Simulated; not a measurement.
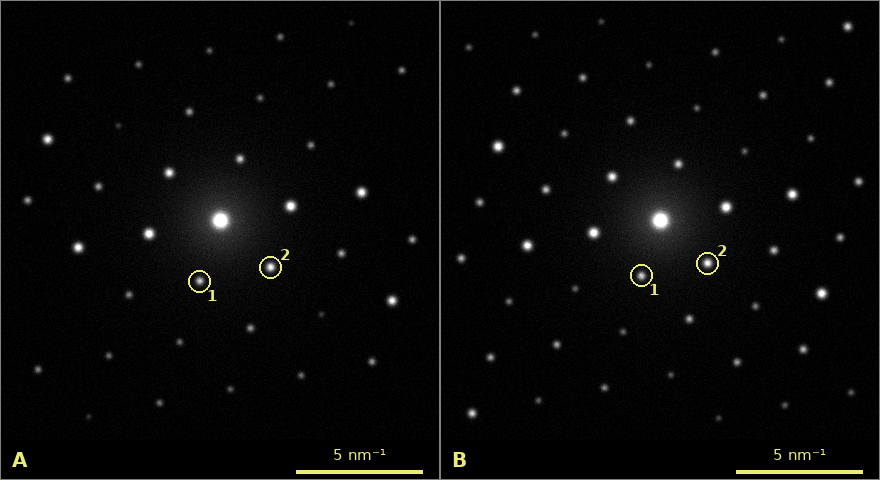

Kinematic electron diffraction patterns (200 kV, B = 0.5 Å², same scale) along [011] of the run's own cell, for the start and the end of one relaxation of RbTl4Ag3 with the program, DFT, PAW plane waves, pbe. k mesh 5×5×5. The start is a generated model structure, and the relaxation ends in the nearest stationary point of its symmetry, not necessarily the ground state. Spot 1 is -1 0 0 and spot 2 is 0 -1 1 in both.

Start structure:

```yaml
crystal:
  lattice:
    - [4.53043, 0.00000, 0.00000]
    - [-2.26521, 3.92347, 0.00000]
    - [-2.26521, 1.30782, 12.46731]
  atoms:
    - { symbol: Rb, position: [0.50000, 0.50000, 0.50000] }
    - { symbol: Tl, position: [0.08647, 0.91353, 0.25941] }
    - { symbol: Tl, position: [0.91353, 0.08647, 0.74059] }
    - { symbol: Tl, position: [0.30242, 0.69758, 0.90726] }
    - { symbol: Tl, position: [0.69758, 0.30242, 0.09274] }
    - { symbol: Ag, position: [0.23100, 0.76900, 0.69300] }
    - { symbol: Ag, position: [0.76900, 0.23100, 0.30700] }
    - { symbol: Ag, position: [0.00000, 0.00000, 0.00000] }
```

**Which pattern belongs to the start structure, and which to the relaxed one?**

A is the start: its cell gives d(1) = 3.902 Å, d(2) = 3.618 Å and an angle of 65.3°. B is the relaxed structure, with d(1) = 4.256 Å (+9.1 %), d(2) = 3.894 Å (+7.6 %) and 66.2°.

**Name reflections whose intensity changes strongly on relaxation.**

3 -2 2 comes into sight; 1 2 -2 goes from 3 to 9.6 % of the strongest spot; 1 -2 2 goes from 11 to 19 % of the strongest spot.

**What did the relaxation do to the structure and the energy?**

The volume changed by +19.0 % to 32.98 Å³ an atom; with the mean shift removed, the atoms moved by up to 0.20 Å relative to the cell; the space group stayed R-3m (No. 166); the free energy fell by 140 meV an atom. Relaxed cell: a = 4.947 Å, b = 4.947 Å, c = 12.771 Å, α = 78.83°, β = 101.17°, γ = 120.00°.

Cost: a run of the calculation behind this (8 atoms in its input) took 50 s of wall time on 2 threads of Intel Xeon 6975P-C (Granite Rapids), with a peak memory of 0.81 GiB. The command was `dft run input.yaml --threads 2 --pin off --max-ram 3584MiB --backend cpu --events-out ev --progress --plain --runs-dir out`. The host was shared with other jobs. The program was a development build.
